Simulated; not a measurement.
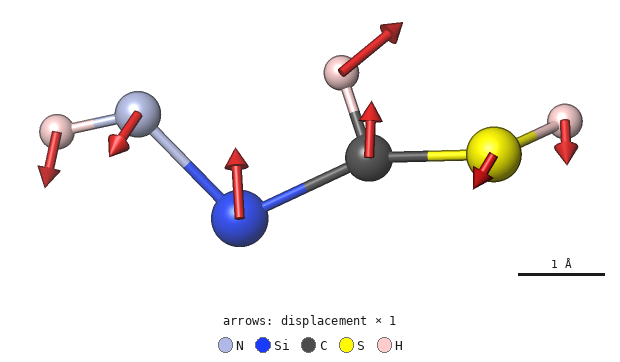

A relaxation of CH₃NSSi. The starting structure is drawn; red arrows show the displacements, at their true length. The two geometries are superimposed by the best rigid fit.

The picture is a ball-and-stick view, seen at a tilt.



The calculation used an electronic-structure code, RKS PBE-D4/def2-SVP. (force threshold 0.03 eV/Å; at most 250 steps)

> Describe the change and its energy.

Over 11 accepted moves (12 points after the start) the energy falls by 145.4 kJ/mol. The largest force component goes from 3.8 to 0.03 eV/Å. The line search rejected the trial step at point 7 of the run, counted from 0. An H atom moves most after the best rigid fit: 1.02 Å. Largest moves by element: H 1.02 Å, Si 0.87 Å, N 0.72 Å, C 0.68 Å, S 0.48 Å. Among the contacts that change: C–S 1.593 → 1.732 Å, N–Si 1.710 → 1.634 Å, C–Si 1.741 → 1.804 Å, C–H 1.060 → 1.105 Å. Bond angles that change, for instance: Si–C–S 156.5° → 124.4°, N–Si–C 107.8° → 133.0°, Si–C–H 94.3° → 113.4°. Cost: 21 s on 2 threads of Arm Neoverse V1, on a shared host.
